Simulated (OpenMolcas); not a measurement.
# A workflow on C3H8O2 (dimethoxymethane)

We compute the energy (HF/ANO-S-VDZP), then the energy (CASSCF(10,10)/ANO-S-VDZP), then the energy (CASPT2(10,10)/ANO-S-VDZP) of C3H8O2 (dimethoxymethane). 

Program for the calculation: OpenMolcas 26.06.

**1. Starting point**

C3H8O2 has 13 atoms, charge 0, and is taken as a singlet. As SMILES, `COCOC`. The shape is that of a PBE0-D4/def2-TZVP optimisation. This is one conformer, not always the lowest.

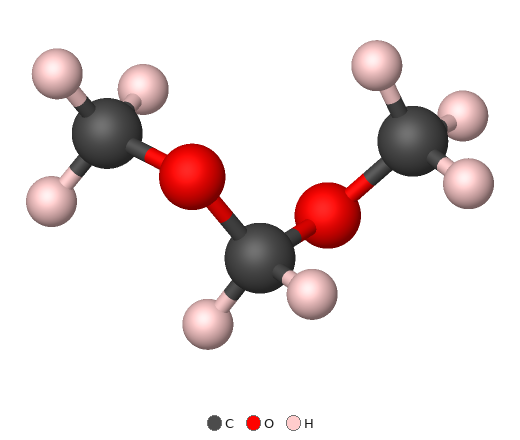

The structure, seen from a chosen angle (carbon dark grey, oxygen red, hydrogen pink).

**2. The energy at HF/ANO-S-VDZP (RICD fitting) (run 1)**

step1.inp reads:

```
* C3H8O2 Hartree-Fock

&GATEWAY
  COORD
  13
  bohr
  C     -1.93583544    -1.49156083     2.55075232
  O      0.49548619    -0.48244708     2.15372086
  C      1.53332378    -1.16180362    -0.16516206
  O      0.29120680    -0.11772994    -2.23479011
  C      0.56011482     2.52599691    -2.39541684
  H     -2.53147712    -0.91727306     4.43632105
  H     -1.90389907    -3.56440142     2.45324245
  H     -3.29473750    -0.78688196     1.15972492
  H      1.43959336    -3.21518003    -0.44314078
  H      3.50770963    -0.53025715    -0.09316350
  H     -0.40477934     3.13184311    -4.11053227
  H      2.56114582     3.06211221    -2.51938287
  H     -0.27892358     3.48200936    -0.76439422
  BASIS = ANO-S-VDZP
  GROUP = NoSym
  RICD

&SEWARD

&SCF
  PRORBITALS = 1 1
```

Command:

```
$ export MOLCAS_MEM=1860
$ pymolcas step1.inp > step1.log
```

What it wrote:

```text
--- Start Module: gateway ---
[...]
--- Stop Module: gateway /rc=_RC_ALL_IS_WELL_ ---
--- Start Module: seward ---
[...]
      Basis functions          110
--- Stop Module: seward /rc=_RC_ALL_IS_WELL_ ---
[...]
--- Start Module: scf ---
[...]
       Convergence after  11 Iterations
[...]
::    Total SCF energy                               -268.0183271634
[...]
      Total spin, S                                     0.0000000000
[...]
      Total electronic charge=   42.000000
      Total            charge=   -0.000000
[...]
      Dipole Moment (debye):
      Origin of the operator (angstrom)=    0.0944   -0.0728   -0.0090
                   X= -1.6914E-01               Y=  1.2793E-01               Z=  1.8569E-02           Total=  2.1289E-01
      Quadrupole Moment (debye*angstrom):
[...]
--- Stop Module: scf /rc=_RC_ALL_IS_WELL_ ---
[...]
```

Run time: 5.1 s. Hardware: 1 thread of Intel Xeon Platinum 8488C (Sapphire Rapids), shared host; peak memory 0.082 GiB.

**3. A single-point energy at CASSCF(10,10)/ANO-S-VDZP (RICD fitting) (run 2)**

step2.inp reads:

```
>>> EXPORT MOLCAS_PRINT=2

&gateway
  coord
  13
  bohr
  C     -1.93583544    -1.49156083     2.55075232
  O      0.49548619    -0.48244708     2.15372086
  C      1.53332378    -1.16180362    -0.16516206
  O      0.29120680    -0.11772994    -2.23479011
  C      0.56011482     2.52599691    -2.39541684
  H     -2.53147712    -0.91727306     4.43632105
  H     -1.90389907    -3.56440142     2.45324245
  H     -3.29473750    -0.78688196     1.15972492
  H      1.43959336    -3.21518003    -0.44314078
  H      3.50770963    -0.53025715    -0.09316350
  H     -0.40477934     3.13184311    -4.11053227
  H      2.56114582     3.06211221    -2.51938287
  H     -0.27892358     3.48200936    -0.76439422
  basis
  ANO-S-VDZP
  group
  NoSym
  ricd

&seward

&rasscf
  fileorb
  $CurrDir/step1.ScfOrb
  spin
  1
  nactel
  10 0 0
  inactive
  16
  ras2
  10
  orblisting
  Nothing
  orbappear
  Compact
```

Command:

```
$ export MOLCAS_MEM=1860
$ pymolcas step2.inp > step2.log
```

What it wrote:

```text
--- Start Module: gateway ---
[...]
--- Stop Module: gateway /rc=_RC_ALL_IS_WELL_ ---
--- Start Module: seward ---
[...]
      Basis functions          110
--- Stop Module: seward /rc=_RC_ALL_IS_WELL_ ---
[...]
--- Start Module: rasscf ---
[...]
      Number of active orbitals                 10
[...]
      Spin quantum number                      0.0
[...]
      Active orbitals                           10
[...]
      Number of CSFs                         19404
[...]
      Number of root(s) required                 1
[...]
      Convergence after 44 iterations
[...]
      printout of CI-coefficients larger than  0.05 for root  1
      energy=    -268.161088
      conf/sym  1111111111     Coeff  Weight
             1  2222200000   0.97150 0.94382
           176  2202200002  -0.05893 0.00347
           209  2022202000  -0.06623 0.00439
      Natural orbitals and occupation numbers for root  1
      sym 1:   1.973446   1.974851   1.976811   1.977408   1.981923   0.029212   0.025233   0.015274   0.023537   0.022304
      ************************************************************************************************************************
      *                                                    Final results                                                     *
[...]
::    RASSCF root number  1 Total energy:   -268.16108815
[...]
      Total electronic charge=   42.000000
      Total            charge=   -0.000000
[...]
      Dipole Moment (debye):
      Origin of the operator (angstrom)=    0.0944   -0.0728   -0.0090
                   X= -1.7537E-01               Y=  1.4128E-01               Z= -1.3122E-02           Total=  2.2558E-01
      Quadrupole Moment (debye*angstrom):
[...]
--- Stop Module: rasscf /rc=_RC_ALL_IS_WELL_ ---
[...]
```

Wall time 25 s (1 thread of Intel Xeon Platinum 8488C (Sapphire Rapids), shared host); peak memory 0.082 GiB.

**4. A single-point energy at CASPT2(10,10)/ANO-S-VDZP (RICD fitting, ipea shift 0.25 Eh, pt2 variant SS) (run 3)**

step3.inp reads:

```
&GATEWAY
  Coord
  13
  bohr
  C     -1.93583544    -1.49156083     2.55075232
  O      0.49548619    -0.48244708     2.15372086
  C      1.53332378    -1.16180362    -0.16516206
  O      0.29120680    -0.11772994    -2.23479011
  C      0.56011482     2.52599691    -2.39541684
  H     -2.53147712    -0.91727306     4.43632105
  H     -1.90389907    -3.56440142     2.45324245
  H     -3.29473750    -0.78688196     1.15972492
  H      1.43959336    -3.21518003    -0.44314078
  H      3.50770963    -0.53025715    -0.09316350
  H     -0.40477934     3.13184311    -4.11053227
  H      2.56114582     3.06211221    -2.51938287
  H     -0.27892358     3.48200936    -0.76439422
  Basis
  ANO-S-VDZP
  Group
  NoSym
  RICD

&SEWARD

&RASSCF
  FileOrb
  $CurrDir/step2.RasOrb
  Spin
  1
  Nactel
  10 0 0
  Inactive
  16
  Ras2
  10
  OrbListing
  Nothing
  OrbAppear
  Compact

&CASPT2
  Imaginary
  0.2
```

Command:

```
$ export MOLCAS_MEM=1860
$ pymolcas step3.inp > step3.log
```

What it wrote:

```text
--- Start Module: gateway ---
[...]
--- Stop Module: gateway /rc=_RC_ALL_IS_WELL_ ---
[...]
      Basis functions          110
[...]
--- Start Module: rasscf ---
[...]
      Number of active orbitals                 10
[...]
      Spin quantum number                      0.0
[...]
      Active orbitals                           10
[...]
      Number of CSFs                         19404
[...]
      Number of root(s) required                 1
[...]
      Convergence after  6 iterations
[...]
      printout of CI-coefficients larger than  0.05 for root  1
      energy=    -268.161088
      conf/sym  1111111111     Coeff  Weight
             1  2222200000   0.97150 0.94382
           176  2202200002  -0.05893 0.00347
           209  2022202000  -0.06624 0.00439
      Natural orbitals and occupation numbers for root  1
      sym 1:   1.973446   1.974851   1.976812   1.977408   1.981923   0.029212   0.025233   0.015274   0.023537   0.022303
      ************************************************************************************************************************
      *                                                    Final results                                                     *
[...]
::    RASSCF root number  1 Total energy:   -268.16108815
[...]
      Total electronic charge=   42.000000
      Total            charge=   -0.000000
[...]
      Dipole Moment (debye):
      Origin of the operator (angstrom)=    0.0944   -0.0728   -0.0090
                   X= -1.7538E-01               Y=  1.4126E-01               Z= -1.3136E-02           Total=  2.2558E-01
      Quadrupole Moment (debye*angstrom):
[...]
--- Stop Module: rasscf /rc=_RC_ALL_IS_WELL_ ---
[...]
      E2 (Variational):          -0.6555496726
      Total energy:            -268.8166378271
[...]
      Reference weight:           0.83679
[...]
::    CASPT2 Root  1     Total energy:   -268.81663783
[...]
```

Run time: 21 s. Hardware: 1 thread of Intel Xeon Platinum 8488C (Sapphire Rapids), shared host; peak memory 0.094 GiB.

**5. What came out**

| quantity | value |
| --- | --- |
| run 1, HF/ANO-S-VDZP: total energy | -268.01833 Eh |
| run 1, HF/ANO-S-VDZP: dipole moment | 0.21 D |
| run 1, HF/ANO-S-VDZP: HOMO energy | -12.12 eV |
| run 1, HF/ANO-S-VDZP: LUMO energy | 3.30 eV |
| run 1, HF/ANO-S-VDZP: HOMO–LUMO gap | 15.41 eV |
| run 2, CASSCF(10,10)/ANO-S-VDZP: total energy | -268.16109 Eh |
| run 2, CASSCF(10,10)/ANO-S-VDZP: dipole moment (CASSCF density) | 0.23 D |
| run 3, CASPT2(10,10)/ANO-S-VDZP: total energy | -268.81664 Eh |
| run 3, CASPT2(10,10)/ANO-S-VDZP: dipole moment (CASSCF density) | 0.23 D |

**Reading.** Mulliken charges (run 1, HF/ANO-S-VDZP) run from -0.36 on O4 to +0.19 on C3; they depend strongly on the basis. Mulliken charges (run 2, CASSCF(10,10)/ANO-S-VDZP) run from -0.32 on O2 to +0.15 on C3; they depend strongly on the basis.
